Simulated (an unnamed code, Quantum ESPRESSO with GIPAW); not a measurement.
# The ²⁷Al spectrum of Na₄Ca₂Al₆Si₄O₂₁ glass

Aluminosilicate glass of composition Na₄Ca₂Al₆Si₄O₂₁, as a cell of 37 atoms that classical molecular dynamics quenched from the melt and PBE relaxed. GIPAW shieldings (PBE, Quantum ESPRESSO) of its 6 Al atoms became shifts by a line fitted to 7 measured values of crystals (zero: Al³⁺ in water), with a scatter of 4.0 ppm, and field gradients by the unnamed code gave the quadrupolar shapes. The spectrum is drawn for fast spinning at 9.4 T, each atom's line broadened by 5 ppm.

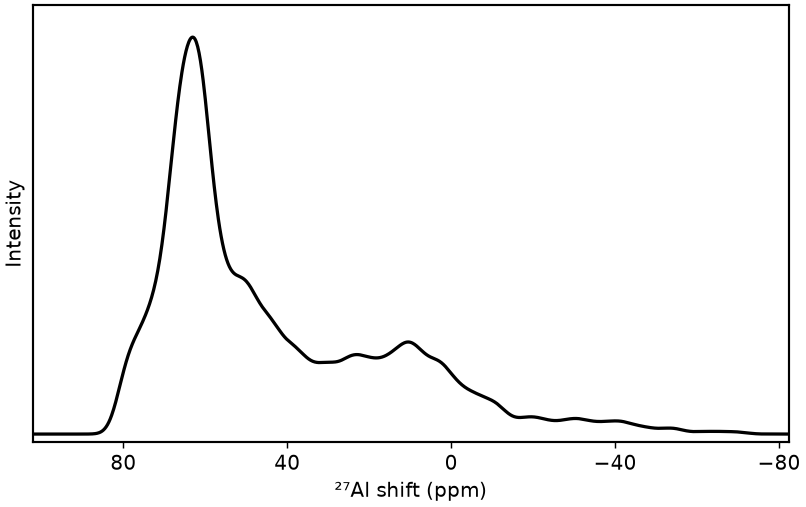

The isotropic shifts run from 84.6 to 69.2 ppm. No two atoms of a glass have quite the same surroundings, which spreads their shifts into a band. Its humps here come from there being just 6 atoms. At 9.4 T the second-order quadrupolar effect moves the lines to the right of these isotropic shifts, by 36 ppm on average, and gives them a tail; both fall with the square of the field.

Unless a measurement is named, the values are calculated.

Wall times in the study that this comes from, which may hold more runs than are used here (PBE, Na4Ca2Al6Si4O21, 37 atoms), on shared hosts:

| program | run | k-mesh | cutoff | hardware | wall time |
| --- | --- | --- | --- | --- | --- |
| unnamed code | cell relaxation | 2×2×2 | 420 eV | 4 threads of Arm Neoverse V1 | 2.6 min |
| unnamed code | SCF and fields at the nuclei | 2×2×2 | 420 eV | 4 threads of Arm Neoverse V1 | 21 s |

Each time is that of one step. Some steps read the files of earlier runs, which need not all be listed here.

[This study's Quantum ESPRESSO runs used a patched development version (8.0dev).]
